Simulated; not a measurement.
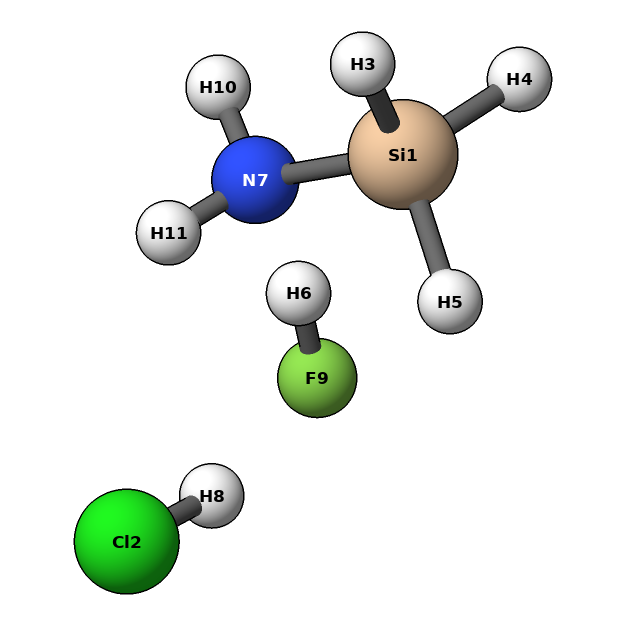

The questions are on Mulliken charges. The geometry was computed by an optimisation with PBE0-D4/def2-TZVP. Level of theory: RKS PBE0-D4/def2-TZVP.

List the Mulliken charges.

```
atom  value (e)
 Si1       0.25
 Cl2      −0.33
  H3      −0.02
  H4      −0.01
  H5       0.01
  H6       0.41
  N7      −0.69
  H8       0.31
  F9      −0.46
 H10       0.26
 H11       0.27
```

Mulliken values depend strongly on the basis set and can even reverse the polarity of a bond.

Run time: the PBE0-D4/def2-TZVP run behind this (11 atoms in its input) took 55 s of wall time on 4 threads of Arm Neoverse V2. The host was shared, and the program was a development build.
